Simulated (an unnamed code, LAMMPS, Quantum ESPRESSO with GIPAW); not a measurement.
# What 31P NMR sees in a model phosphate glass

The model is a phosphate glass of 32 atoms, P8Ca2O22, relaxed by DFT.

```
P Ca O
1.0
     7.55139   -0.00923    0.60558
    -0.00923    8.35470    0.34660
     0.60558    0.34660    7.44894
P Ca O
8 2 22
Cartesian
  5.4274 7.2643 5.4035
  3.2321 0.7463 5.7468
  3.3359 3.1518 4.1489
  6.8103 3.7067 7.6520
  6.3214 3.3359 4.8176
  4.1367 7.0062 2.7717
  3.7834 4.4828 1.5851
  7.5703 1.9359 2.5158
  1.2066 6.0957 5.0439
  1.8400 7.5897 1.1483
  6.4338 2.2935 1.3199
  6.6354 2.8014 6.3201
  4.6048 6.1228 5.8551
  7.7759 8.8184 2.7237
  2.3216 4.0977 4.6240
  4.7253 3.3988 4.8904
  6.8951 7.4074 5.6606
  5.2606 7.4838 3.7566
  3.1663 5.4557 8.5123
  6.5695 2.1026 3.8692
  1.0673 2.9643 1.9590
  2.2868 7.9078 6.1082
  4.1522 -0.5662 1.1516
  4.7071 5.4593 2.4321
  2.9878 1.6228 4.3434
  3.6852 3.2086 2.5865
  3.0822 1.6085 6.9539
  6.9900 4.6085 4.5095
  7.7612 4.8226 7.4976
  2.7404 6.8757 3.3660
  4.6881 3.8313 0.4536
  4.7596 0.3391 5.5350
```

Atoms are numbered through the whole cell, in this order.

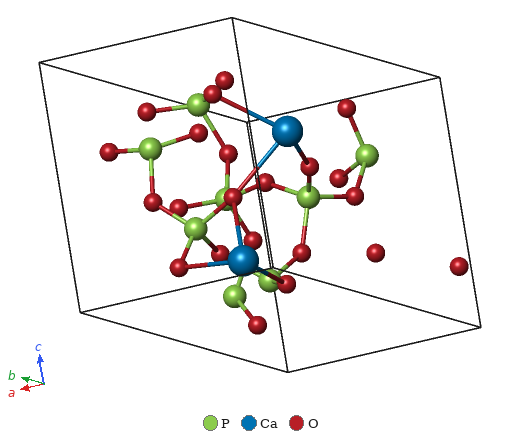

The relaxed model (phosphorus green, calcium blue, oxygen red). Bonds to atoms that aren't drawn are left out.

```csv
atom,surroundings,further,mean bond (Å),bridge angle (°)
P1,Q2,next 2 P,1.574,131
P2,Q2,next 2 P,1.569,128
P3,Q3,next 3 P,1.561,134
P4,Q3,next 3 P,1.566,135
P5,Q3,next 3 P,1.568,135
P6,Q2,next 2 P,1.567,124
P7,Q3,next 3 P,1.568,130
P8,Q2,next 2 P,1.584,135
```

Estimate the calculated NMR parameters of the sites listed (PBE; shieldings by GIPAW, field gradients by a separate PAW run).

Reference lines, from the same functional and files: 31P: δ = (280.8 − σ) / 1.327, zero at 85 % H3PO4, fitted to 6 measured sites in AlPO4, BPO4, CaHPO4·2H2O, GaPO4, Li3PO4 and NH4H2PO4, with a scatter of 0.93 ppm (standard error over the points kept). Those crystals were relaxed in atoms and cell by the unnamed code on the PAW set used for this model (soft_1). The σ that goes into the line is σ_iso plus the shape term of a spherical sample, 7.2 ppm here. No line is used for 43Ca: fewer than four measured compounds were at hand. Of the shifts, some of 31P (fitted from -29.55 to 10.8 ppm) lie beyond the fitted range, where the error can exceed the scatter.

σ_iso holds no macroscopic shape term. These nuclei have spin ½ and no quadrupolar coupling.

```csv
atom,σ_iso (ppm),span (ppm),δ_iso (ppm)
P1,308.4,344.5,-26.2
P2,298.2,233.1,-18.6
P3,331.8,253.1,-43.9
P4,328.5,239.0,-41.4
P5,326.0,252.2,-39.5
P6,293.9,207.5,-15.3
P7,320.8,273.4,-35.6
P8,317.2,398.0,-32.9
```

The mean 31P shift falls with the number of bridging anions, by 17 ppm per bridge from Q2 to Q3, the order on which Qn assignments rest. A cell this small, quenched at 20 K/ps, samples local units but gives no reliable shares of them. The k mesh (2×2×2, shifted) is coarse and was not converged for this cell. The reference line of 31P has a scatter of 0.93 ppm.

Measured cost of this study's runs, whether or not they are used above (PBE, CaP4O11, 32 atoms, k-mesh 2×2×2), on shared hosts:

| program | run | cutoff | hardware | wall time |
| --- | --- | --- | --- | --- |
| unnamed code | SCF and fields at the nuclei | 420 eV | 4 threads of Arm Neoverse V2 | 17 s |

Each time is that of one step. Some steps read the files of earlier runs, which need not all be listed here.

[Logs are printed without paths, hosts, clocks, repeated set-up lines and the standing remarks that a program may print on its own settings, such as how far it seeks lower states.]

[Hosts, paths, dates, database ids (printed as entryN), source tags and the programs' standing remarks are cut or masked in the printed files.]

[Where a shifted k mesh is named, it is that of the shielding runs; field gradients and relaxations by the unnamed code can have run on the unshifted mesh.]

[This study's Quantum ESPRESSO runs used a patched development version (8.0dev).]
